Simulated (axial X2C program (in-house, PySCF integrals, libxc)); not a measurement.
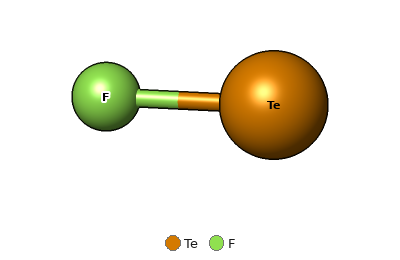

The molecule at the reference distance of 1.838 Å.

**Relativistic diatomic calculation for TeF⁺**

System: TeF⁺. The reference is closed-shell TeF⁺; the roots are vertical excitation energies. The distance is the PBE0 minimum at charge 1.
Method: EOM-EE-CCSD, two-component X2C with atomic mean-field Coulomb and Gaunt terms, Te dyall-acv3z, F dyall-av3z (cores contracted) (axial X2C program (in-house, PySCF integrals, libxc)).

### Input file
```
{"zs": [52, 9], "q": 1, "bas": ["dyall-acv3z", "dyall-av3z"], "r0": 2.0, "eom": "ee", "thr": -1.0, "nmax": 88}
```

The line is the task of a batch: nuclear charges, charge, bases, a first guess of the distance and further settings. This report covers the levels named above. The log is that of the reference distance 1.838 Å.

Hardware: 1 thread of Arm Neoverse V1, 112 GiB of memory available, shared host.

The run was one of a batch that the task file lists, launched with:
```bash
python <driver script> task.json out
```

### Log
```
two-component X2C + atomic mean field  HF
basis functions 194  fitting functions 973  grid points 5078
iter        total energy     max residual
   1      -6887.289504562     2.09e-01
   2      -6887.317370746     7.65e-03
   3      -6887.318481036     5.61e-03
   4      -6887.318944781     1.31e-03
   5      -6887.319019481     6.82e-04
   6      -6887.319034973     2.46e-04
   7      -6887.319039017     1.32e-04
   8      -6887.319040032     4.11e-05
   9      -6887.319040167     2.00e-05
  10      -6887.319040193     9.93e-06
  11      -6887.319040200     3.65e-06
  12      -6887.319040201     7.07e-07
converged
one-electron -9700.15528383  Coulomb 2866.72873609  exact exchange -184.58259979  xc functional 0.00000000  nuclear repulsion 134.74153140  atomic mean-field constant -4.05142407
correlated 12  virtual 282  natural virtual 88  E(MP2) -0.374514422  MP2 remainder -0.059593079
iter   CCSD correlation   residual
   1     -0.313189647   1.74e-01
   2     -0.324789661   1.06e-01
   3     -0.331735659   6.95e-02
   4     -0.333021660   4.48e-02
   5     -0.334269599   2.74e-02
   6     -0.334778332   1.10e-02
   7     -0.334806006   4.49e-03
   8     -0.334846738   1.89e-03
   9     -0.334859818   9.40e-04
  10     -0.334854826   3.76e-04
  11     -0.334849274   1.37e-04
  12     -0.334847729   6.39e-05
  13     -0.334846582   3.39e-05
  14     -0.334846442   1.91e-05
  15     -0.334846263   1.32e-05
  16     -0.334846071   8.86e-06
  17     -0.334845880   5.04e-06
  18     -0.334845757   3.10e-06
  19     -0.334845618   1.98e-06
  20     -0.334845603   9.42e-07
(T) -0.013499579297404285  T1 0.0292  D1 0.0582  max T2 0.314
EOM-EE-CCSD roots
2*Omega      energy/Eh   energy/eV  one-particle weight
    0       0.12179101      3.3141      0.031
    0       0.13592264      3.6986      0.960
    0       0.13718897      3.7331      0.907
    0       0.23006262      6.2603      0.904
    0       0.25492734      6.9369      0.867
    2       0.00065994      0.0180      0.969
    2       0.14879213      4.0488      0.933
    2       0.23432678      6.3764      0.898
    2       0.24345371      6.6247      0.880
    4       0.03349616      0.9115      0.966
    4       0.21882996      5.9547      0.936
    4       0.23092142      6.2837      0.073
    6       0.23110691      6.2887      0.904
```

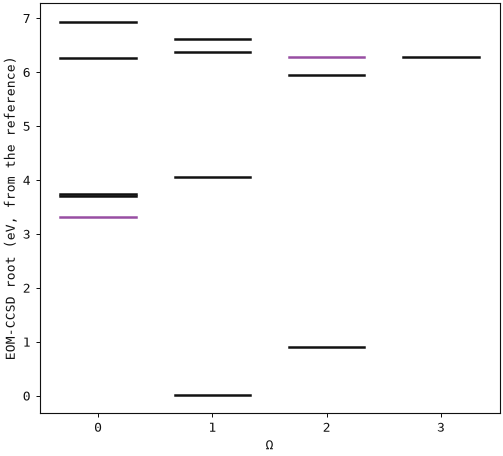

EOM-CCSD roots by Ω at 1.84 Å; roots whose one-particle weight is under 0.8 have the second colour. The lowest has Ω = 1 and lies at 0.018 eV, with one-particle weight 0.97. 2 of the 13 roots are less well described at this level.

### Results in brief

| quantity | value |
| --- | --- |
| outcome | converged |
| HF energy of the reference TeF⁺ | −6887.31904 hartree |
| MP2 energy of the reference TeF⁺ | −6887.69355 hartree |
| CCSD energy of the reference TeF⁺ (with the MP2 share of the virtual spinors left out of the coupled-cluster step) | −6887.71348 hartree |
| CCSD(T) energy of the reference TeF⁺ | −6887.72698 hartree |
| T1 diagnostic (spinor form; for a closed shell √2 times the usual value) | 0.029 |
| wall time | 50 s |
| peak memory | 0.74 GiB |
